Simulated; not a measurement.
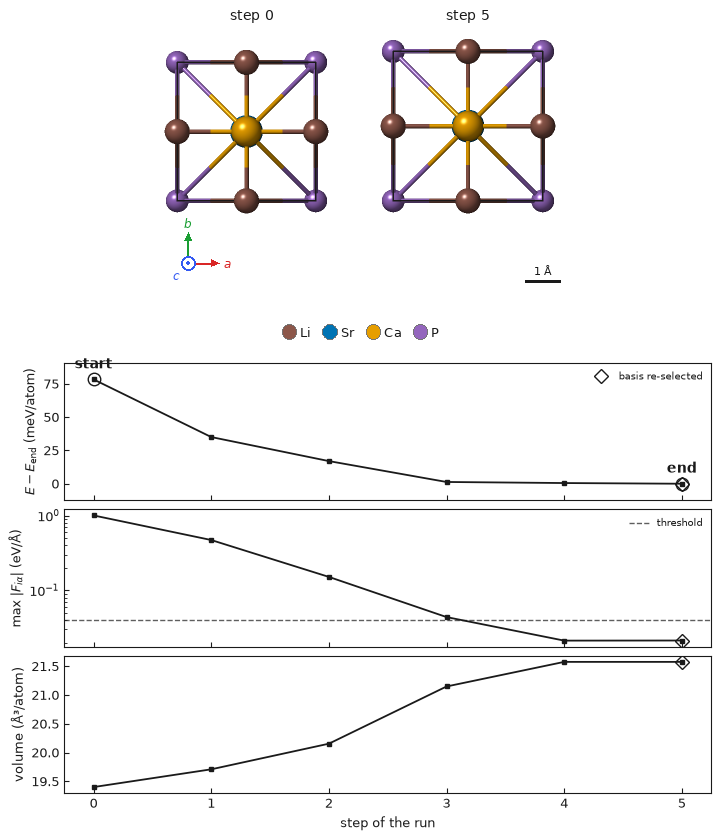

First and last geometry of a relaxation of a crystal of SrLi$_{2}$CaP$_{2}$ (a generated structure, set up in P4/mmm) (coarse preliminary run), with the history of the run. A ball-and-stick model of the cell of the calculation, seen along the c axis.

Level of theory: DFT PBE, scalar-relativistic, plane waves, PAW.

The input:
```yaml
crystal:
  lattice:
    - [4.00475714, 0.0, 0.0]
    - [0.0, 4.00475714, 0.0]
    - [0.0, 0.0, 7.25826089]
  atoms:
    - { symbol: Li, position: [0.0, 0.5, 0.0] }
    - { symbol: Li, position: [0.5, 0.0, 0.0] }
    - { symbol: Sr, position: [0.5, 0.5, 0.5] }
    - { symbol: Ca, position: [0.5, 0.5, 0.0] }
    - { symbol: P, position: [0.0, 0.0, 0.24300499] }
    - { symbol: P, position: [0.0, 0.0, 0.75699501] }
basis:
  ecutwfc: 420
kpoints:
  mp_grid: { grid: [4, 4, 4] }
hamiltonian:
  xc: pbe
scf:
  occupations: { method: gaussian, width: 0.1 }
  lower_state_search: "off"
output:
  forces: true
  stress: true
  eigenvalues: true
relax:
  adjacent_minimum: "off"
  f_tol: 0.04
  max_steps: 70
  cell: { stress_tol: 0.4 }
```

Run as
```bash
dft run input.yaml --threads 1 --pin off --max-ram 2048MiB --backend cpu --events-out ev --progress --plain --runs-dir out
```

> Did the run converge, and what did it change?

It converged. After 4 accepted moves (5 points after the start) the energy has fallen by 78.3 meV per atom. Largest force component: 1 eV/Å at the start, 0.021 eV/Å at the end. Pressure: 3.25 GPa at the start and −0.06 GPa at the end. At 1 point the geometry stayed and the basis and grid were re-selected for the new cell (energy shift of 0.5 meV per atom at most each time). The largest moves relative to the cell, 0.13 Å, are those of P5 and P6. P6 goes along +c. Li and Ca and Sr stay in place. The drawn cell changes as follows: a = b 4.005 → 4.323 Å (+7.9 %), c 7.258 → 6.928 Å (−4.5 %); the volume changes by +11.2 %. Near-neighbour distances that change, for instance: Sr3–P5 3.391 → 3.604 Å, Sr3–Ca4 3.629 → 3.464 Å, Li1–Ca4 2.002 → 2.161 Å, Ca4–P5 3.336 → 3.429 Å. Among the angles between lasting bonds that change: P5–Li1–P6 82.8° → 71.5°, P5–Li1–P5 97.2° → 108.5°. The space group stays P4/mmm (No. 123). Cost: 29 s on 1 thread of Arm Neoverse V1, with other jobs on the host, peak memory 0.39 GiB.

Limits of the set-up: the k-point mesh may be coarse for a cell with partly filled bands.
